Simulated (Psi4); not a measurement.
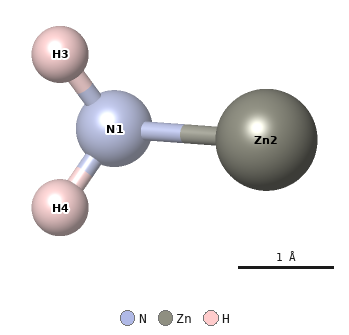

Fig. 1: The input geometry (ball-and-stick view, seen at a tilt; atoms are numbered from 1 in the order of the input). Sticks mark near contacts.

## Single-point calculation, with input and output: ZnNH$_{2}$

ZnNH$_{2}$, multiplicity 2, computed with BP86/cc-pVTZ, UKS (Psi4 1.11).

The geometry comes from this level: PBE0-D4/def2-TZVP.

Input (input.json)
```
{
  "schema_name": "qcschema_input",
  "schema_version": 1,
  "molecule": {
    "schema_name": "qcschema_molecule",
    "schema_version": 2,
    "symbols": ["N", "Zn", "H", "H"],
    "geometry": [-0.54329626, 0.36717379, 0.17158713, 2.78299966, -0.31104892, 1.29805288, -1.59492885, -1.23966034, 0.10884822, -0.53989475, 1.06920704, -1.61684967],
    "molecular_charge": 0,
    "molecular_multiplicity": 2,
    "fix_symmetry": "c1"
  },
  "driver": "energy",
  "model": {
    "method": "bp86",
    "basis": "cc-pVTZ"
  },
  "keywords": {
    "reference": "uks",
    "puream": true,
    "e_convergence": 1e-09,
    "d_convergence": 1e-08,
    "scf_type": "pk",
    "dft_radial_points": 99,
    "dft_spherical_points": 590,
    "maxiter": 200,
    "scf_properties": ["QUADRUPOLE", "MAYER_INDICES", "WIBERG_LOWDIN_INDICES"]
  }
}
```

Launch command:
```bash
psi4 --qcschema input.json -n 1 --memory 1600MB
```

What the program printed
```
Psi4 1.11 release

   => Loading Basis Set <=

    Name: CC-PVTZ
    Role: ORBITAL
    Keyword: BASIS

         ---------------------------------------------------------
                                   SCF
                              UKS Reference
                        1 Threads,   1525 MiB Core
         ---------------------------------------------------------

  ==> Geometry <==

    Molecular point group: c1
    Full point group: C1

    Geometry (in Bohr), charge = 0, multiplicity = 2:

       Center              X                  Y                   Z               Mass
    ------------   -----------------  -----------------  -----------------  -----------------
         N           -2.646609860808     0.553736817370    -0.877425891672    14.003074004430
         ZN           0.679686059192    -0.124485892630     0.249039858328    63.929142010000
         H           -3.698242450808    -1.053097312630    -0.940164801672     1.007825032230
         H           -2.643208350808     1.255770067370    -2.665862691672     1.007825032230

  Running in c1 symmetry.

  Rotational constants: A =      9.74822  B =      0.34501  C =      0.33857 [cm^-1]
  Rotational constants: A = 292244.14991  B =  10343.17020  C =  10150.02709 [MHz]
  Nuclear repulsion =   79.281913282870164

  Charge       = 0
  Multiplicity = 2
  Electrons    = 39
  Nalpha       = 20
  Nbeta        = 19

  ==> Algorithm <==

  SCF Algorithm Type is PK.
  DIIS enabled.
  MOM disabled.
  Fractional occupation disabled.
  Guess Type is SAD.
  Energy threshold   = 1.00e-09
  Density threshold  = 1.00e-08
  Integral threshold = 1.00e-12

  ==> Primary Basis <==

  Basis Set: CC-PVTZ
    Blend: CC-PVTZ
    Number of shells: 42
    Number of basis functions: 126
    Number of Cartesian functions: 149
    Spherical Harmonics?: true
    Max angular momentum: 4

  ==> DFT Potential <==

   => LibXC <=

    Version 7.1.2

   => Composite Functional: BP86 <=

    BP86 GGA Exchange-Correlation Functional

    Deriv               =              1
    GGA                 =           TRUE
    Meta                =          FALSE

    Exchange Hybrid     =          FALSE
    MP2 Hybrid          =          FALSE

   => Exchange Functionals <=

    1.0000     XC_GGA_X_B88

   => Correlation Functionals <=

    1.0000     XC_GGA_C_P86

   => LibXC Density Thresholds  <==

    XC_GGA_C_P86:  1.00E-15
    XC_GGA_X_B88:  1.00E-15

   => Molecular Quadrature <=

    Radial Scheme          =       TREUTLER
    Pruning Scheme         =           NONE
    Nuclear Scheme         =       TREUTLER

    Blocking Scheme        =         OCTREE
    BS radius alpha        =              1
    Pruning alpha          =              1
    Radial Points          =             99
    Spherical Points       =            590
    Total Points           =         224432
    Total Blocks           =           1689
    Max Points             =            256
    Max Functions          =            126
    Weights Tolerance      =       1.00E-15

  ==> Integral Setup <==

  Using in-core PK algorithm.
   Calculation information:
      Number of atoms:                   4
      Number of AO shells:              42
      Number of primitives:            258
      Number of atomic orbitals:       149
      Number of basis functions:       126

      Integral cutoff                 1.00e-12
      Number of threads:                 1

  Performing in-core PK
  Using 64024002 doubles for integral storage.
  We computed 407416 shell quartets total.
  Whereas there are 408156 unique shell quartets.

  ==> DiskJK: Disk-Based J/K Matrices <==

    J tasked:                  Yes
    K tasked:                   No
    wK tasked:                  No
    Memory [MiB]:             1029
    Schwarz Cutoff:          1E-12

  Cached 14.3% of DFT collocation blocks in 0.097 [GiB].

  Minimum eigenvalue in the overlap matrix is 5.0666473233E-04.
  Reciprocal condition number of the overlap matrix is 8.2224280200E-05.
    Using symmetric orthogonalization.

  ==> Pre-Iterations <==

  SCF Guess: Superposition of Atomic Densities via on-the-fly atomic UHF (no occupation information).

   -------------------------
    Irrep   Nso     Nmo
   -------------------------
     A        126     126
   -------------------------
    Total     126     126
   -------------------------

  ==> Iterations <==

                        Total Energy        Delta E     RMS |[F,P]|

   @UKS iter SAD: -1832.71820916431261   -1.83272e+03   0.00000e+00
   @UKS iter   1: -1832.70131901767695    1.68901e-02   3.66942e-02 ADIIS/DIIS
   @UKS iter   2: -1784.57407076203549    4.81272e+01   7.95095e-02 ADIIS/DIIS
   @UKS iter   3: -1834.08931723218143   -4.95152e+01   2.14509e-02 ADIIS/DIIS
   @UKS iter   4: -1834.32382662947680   -2.34509e-01   1.30339e-02 ADIIS/DIIS
   @UKS iter   5: -1835.61245699036681   -1.28863e+00   2.14061e-03 ADIIS/DIIS
   @UKS iter   6: -1835.64232588286040   -2.98689e-02   8.10092e-04 ADIIS/DIIS
   @UKS iter   7: -1835.64792954460518   -5.60366e-03   1.82906e-04 ADIIS/DIIS
   @UKS iter   8: -1835.64807716619453   -1.47622e-04   4.09424e-05 DIIS
   @UKS iter   9: -1835.64808848396979   -1.13178e-05   2.10423e-05 DIIS
   @UKS iter  10: -1835.64809079382917   -2.30986e-06   3.43834e-06 DIIS
   @UKS iter  11: -1835.64809091748953   -1.23660e-07   9.40637e-07 DIIS
   @UKS iter  12: -1835.64809092259975   -5.11022e-09   2.20748e-07 DIIS
   @UKS iter  13: -1835.64809092276073   -1.60981e-10   4.42954e-08 DIIS
   @UKS iter  14: -1835.64809092277460   -1.38698e-11   1.54015e-08 DIIS
   @UKS iter  15: -1835.64809092277392    6.82121e-13   3.05592e-09 DIIS
  Energy and wave function converged.

  ==> Post-Iterations <==

   Electrons on quadrature grid:
      Nalpha   =   20.0000000153 ; deviation = 1.529e-08
      Nbeta    =   19.0000000143 ; deviation = 1.435e-08
      Ntotal   =   39.0000000296 ; deviation = 2.964e-08

   @Spin Contamination Metric:   2.912922268E-03
   @S^2 Expected:                7.500000000E-01
   @S^2 Observed:                7.529129223E-01
   @S   Expected:                5.000000000E-01
   @S   Observed:                5.000000000E-01

    Orbital Energies [Eh]
    ---------------------

    Alpha Occupied:

       1A   -345.789420     2A    -41.650288     3A    -36.715757
       4A    -36.715152     5A    -36.713930     6A    -13.980050
       7A     -4.616292     8A     -3.051369     9A     -3.049747
      10A     -3.045801    11A     -0.750252    12A     -0.432189
      13A     -0.428360    14A     -0.413912    15A     -0.413859
      16A     -0.412323    17A     -0.391451    18A     -0.318352
      19A     -0.225872    20A     -0.174578

    Alpha Virtual:

      21A     -0.047697    22A     -0.036110    23A      0.005538
      24A      0.051362    25A      0.091038    26A      0.104890
      27A      0.144896    28A      0.154788    29A      0.222938
      30A      0.323902    31A      0.350569    32A      0.437174
      33A      0.442637    34A      0.465214    35A      0.504925
      36A      0.510105    37A      0.521942    38A      0.537165
      39A      0.555636    40A      0.650928    41A      0.771313
      42A      0.777124    43A      0.805919    44A      0.858486
      45A      0.870865    46A      0.907462    47A      0.963373
      48A      1.112766    49A      1.190466    50A      1.224898
      51A      1.361948    52A      1.447053    53A      1.499582
      54A      1.507939    55A      1.632212    56A      2.276152
      57A      2.284255    58A      2.472289    59A      2.503261
      60A      2.515650    61A      2.551932    62A      2.581380
      63A      2.824738    64A      2.995898    65A      3.082953
      66A      3.112741    67A      3.176005    68A      3.277448
      69A      3.314130    70A      3.367858    71A      3.423880
      72A      3.455569    73A      3.570292    74A      3.650863
      75A      3.748680    76A      3.792879    77A      3.796897
      78A      3.852446    79A      3.884447    80A      3.884790
      81A      3.909741    82A      3.936166    83A      3.975401
      84A      3.986321    85A      4.000426    86A      4.036872
      87A      4.096324    88A      4.137920    89A      4.188072
      90A      4.203316    91A      4.284677    92A      4.480604
      93A      4.580636    94A      4.674423    95A      4.730881
      96A      4.964929    97A      5.336394    98A      5.398601
      99A      5.428993   100A      5.537431   101A      5.600593
     102A      5.724485   103A      5.833075   104A      6.636981
     105A      9.803695   106A      9.817979   107A      9.906312
     108A      9.922391   109A     10.225177   110A     11.258822
     111A     15.100577   112A     15.100762   113A     15.106911
     114A     15.107080   115A     15.135846   116A     15.141350
     117A     15.234264   118A     15.837895   119A     15.837896
     120A     15.840828   121A     15.840850   122A     15.842320
     123A     15.842363   124A     15.844044   125A     15.844822
     126A     15.848064

    Beta Occupied:

       1A   -345.788682     2A    -41.649895     3A    -36.715609
       4A    -36.715005     5A    -36.712600     6A    -13.974838
       7A     -4.615159     8A     -3.049968     9A     -3.048407
      10A     -3.044448    11A     -0.739471    12A     -0.428803
      13A     -0.421404    14A     -0.410698    15A     -0.410674
      16A     -0.408503    17A     -0.387625    18A     -0.306766
      19A     -0.214539

    Beta Virtual:

      20A     -0.134463    21A     -0.029665    22A     -0.018524
      23A      0.013913    24A      0.065621    25A      0.094268
      26A      0.112581    27A      0.155627    28A      0.163691
      29A      0.245595    30A      0.329859    31A      0.356237
      32A      0.452160    33A      0.453021    34A      0.481356
      35A      0.518558    36A      0.519529    37A      0.531481
      38A      0.552926    39A      0.571413    40A      0.662089
      41A      0.788944    42A      0.795846    43A      0.825592
      44A      0.876013    45A      0.887469    46A      0.930592
      47A      0.964640    48A      1.117609    49A      1.193832
      50A      1.233697    51A      1.372668    52A      1.455052
      53A      1.502399    54A      1.514692    55A      1.643222
      56A      2.279865    57A      2.286430    58A      2.488817
      59A      2.512318    60A      2.524832    61A      2.564275
      62A      2.593223    63A      2.841646    64A      3.000397
      65A      3.087722    66A      3.117701    67A      3.178745
      68A      3.277240    69A      3.324214    70A      3.370930
      71A      3.426660    72A      3.462553    73A      3.575787
      74A      3.657136    75A      3.753276    76A      3.796614
      77A      3.802953    78A      3.859390    79A      3.887010
      80A      3.887470    81A      3.914512    82A      3.941047
      83A      3.981433    84A      3.998219    85A      4.011332
      86A      4.051624    87A      4.102197    88A      4.149430
      89A      4.190962    90A      4.211769    91A      4.293422
      92A      4.491737    93A      4.594210    94A      4.693119
      95A      4.738679    96A      4.978263    97A      5.345393
      98A      5.403548    99A      5.441475   100A      5.545392
     101A      5.612476   102A      5.727120   103A      5.836983
     104A      6.640608   105A      9.806775   106A      9.821073
     107A      9.910001   108A      9.926147   109A     10.231535
     110A     11.267257   111A     15.103436   112A     15.103624
     113A     15.107936   114A     15.108103   115A     15.137749
     116A     15.143293   117A     15.236879   118A     15.838559
     119A     15.838560   120A     15.840528   121A     15.840548
     122A     15.842377   123A     15.842421   124A     15.844665
     125A     15.845450   126A     15.848913

    Final Occupation by Irrep:
              A
    DOCC [    19 ]
    SOCC [     1 ]
    NA   [    20 ]
    NB   [    19 ]

  @UKS Final Energy: -1835.64809092277392

   => Energetics <=

    Nuclear Repulsion Energy =             79.2819132828701640
    One-Electron Energy =               -2715.9584881013061022
    Two-Electron Energy =                 880.0491434534774271
    DFT Exchange-Correlation Energy =     -79.0206595578152502
    Empirical Dispersion Energy =           0.0000000000000000
    VV10 Nonlocal Energy =                  0.0000000000000000
    Total Energy =                      -1835.6480909227739176

  UHF NO Occupations:
  HONO-2 :   18  A 1.9998077
  HONO-1 :   19  A 1.9990422
  HONO-0 :   20  A 1.0000000
  LUNO+0 :   21  A 0.0009578
  LUNO+1 :   22  A 0.0001923
  LUNO+2 :   23  A 0.0001600
  LUNO+3 :   24  A 0.0000489

Computation Completed

Properties will be evaluated at   0.000000,   0.000000,   0.000000 [a0]

Properties computed using the SCF density matrix

 Multipole Moments:

 ------------------------------------------------------------------------------------
     Multipole            Electronic (a.u.)      Nuclear  (a.u.)        Total (a.u.)
 ------------------------------------------------------------------------------------

 L = 1.  Multiply by 2.5417464519 to convert [e a0] to [Debye]
 Dipole X            :          4.5236641           -4.4771381            0.0465260
 Dipole Y            :         -0.5835127            0.3442537           -0.2392590
 Dipole Z            :          1.9851670           -2.2768130           -0.2916460
 Magnitude           :                                                    0.3800881

 L = 2.  Multiply by 1.3450342976 to convert [e a0^2] to [Debye ang]
 Quadrupole XX       :       -100.9349469           83.5545481          -17.3803989
 Quadrupole XY       :         14.0959306          -12.2216698            1.8742608
 Quadrupole XZ       :        -31.1875065           31.8568836            0.6693771
 Quadrupole YY       :        -21.0435217            5.2972458          -15.7462759
 Quadrupole YZ       :          5.9987833           -6.6887252           -0.6899419
 Quadrupole ZZ       :        -30.1284193           15.2404926          -14.8879267
 Traceless XX        :        -50.2326509           48.8571192           -1.3755317
 Traceless YY        :         29.6587743          -29.4001831            0.2585912
 Traceless ZZ        :         20.5738767          -19.4569362            1.1169405

 ------------------------------------------------------------------------------------

  Mayer Bond Indices:

  Total Bond Index:
  Irrep: 1 Size: 4 x 4

                 1                   2                   3                   4

    1     0.00000000000000     0.98720196623985     0.97779972727102     0.97780602605986
    2     0.98720196623985     0.00000000000000     0.03363108413287     0.03363046246095
    3     0.97779972727102     0.03363108413287     0.00000000000000     0.01400439713679
    4     0.97780602605986     0.03363046246095     0.01400439713679     0.00000000000000

  Alpha Contribution:
  Irrep: 1 Size: 4 x 4

                 1                   2                   3                   4

    1     0.00000000000000     0.36733674123451     0.49547779936436     0.49548232625315
    2     0.36733674123451     0.00000000000000     0.01935519085914     0.01935453855941
    3     0.49547779936436     0.01935519085914     0.00000000000000     0.00696005549776
    4     0.49548232625315     0.01935453855941     0.00696005549776     0.00000000000000

  Beta Contribution:
  Irrep: 1 Size: 4 x 4

                 1                   2                   3                   4

    1     0.00000000000000     0.61986522500534     0.48232192790666     0.48232369980672
    2     0.61986522500534     0.00000000000000     0.01427589327373     0.01427592390154
    3     0.48232192790666     0.01427589327373     0.00000000000000     0.00704434163903
    4     0.48232369980672     0.01427592390154     0.00704434163903     0.00000000000000

  Atomic Valences:

 #  #
 Irrep: 1
      1:    2.942807719570729
      2:    1.054463512833664
      3:    1.025435208540674
      4:    1.025440885657602

  Wiberg Bond Indices using Orthogonal Lowdin Orbitals:

  Total Bond Index:
  Irrep: 1 Size: 4 x 4

                 1                   2                   3                   4

    1     0.00000000000000     1.35986454498286     1.23513060805968     1.23521511420223
    2     1.35986454498286     0.00000000000000     0.16226421601637     0.16226816201641
    3     1.23513060805968     0.16226421601637     0.00000000000000     0.15856050649884
    4     1.23521511420223     0.16226816201641     0.15856050649884     0.00000000000000

  Alpha Contribution:
  Irrep: 1 Size: 4 x 4

                 1                   2                   3                   4

    1     0.00000000000000     0.63099131704569     0.63618501475557     0.63623183035547
    2     0.63099131704569     0.00000000000000     0.08183439477527     0.08183547401517
    3     0.63618501475557     0.08183439477527     0.00000000000000     0.08190018307089
    4     0.63623183035547     0.08183547401517     0.08190018307089     0.00000000000000

  Beta Contribution:
  Irrep: 1 Size: 4 x 4

                 1                   2                   3                   4

    1     0.00000000000000     0.72887322793716     0.59894559330411     0.59898328384676
    2     0.72887322793716     0.00000000000000     0.08042982124111     0.08043268800124
    3     0.59894559330411     0.08042982124111     0.00000000000000     0.07666032342795
    4     0.59898328384676     0.08043268800124     0.07666032342795     0.00000000000000

  Atomic Valences:

 #  #
 Irrep: 1
      1:    3.830210267244773
      2:    1.684396923015638
      3:    1.555955330574896
      4:    1.556043782717481

	total time  =        133 seconds =       2.22 minutes

    Psi4 run time: 0:02:12.46
```

File result.json
```
{
 "driver": "energy",
 "model": {
  "method": "bp86",
  "basis": "cc-pVTZ"
 },
 "success": true,
 "return_result": -1835.648090922774,
 "properties": {
  "calcinfo_nbasis": 126,
  "calcinfo_nmo": 126,
  "calcinfo_nalpha": 20,
  "calcinfo_nbeta": 19,
  "calcinfo_natom": 4,
  "nuclear_repulsion_energy": 79.28191328287016,
  "return_energy": -1835.648090922774,
  "scf_one_electron_energy": -2715.958488101306,
  "scf_two_electron_energy": 880.0491434534774,
  "scf_xc_energy": -79.02065955781525,
  "scf_dipole_moment": [0.04652602872474798, -0.2392590032741535, -0.2916460345779448],
  "scf_total_energy": -1835.648090922774,
  "scf_iterations": 15
 }
}
```

Summary

| quantity | value |
| --- | --- |
| outcome | converged |
| total energy | −1835.648091 hartree |
| basis functions | 126 |
| ⟨S²⟩ | 0.753 |
| dipole moment | 0.97 D |
| hardware | 1 thread of AMD EPYC (Zen 3), 24 GiB of memory available, shared host |
| wall time | 2.2 min |
| peak memory | 1.8 GiB |
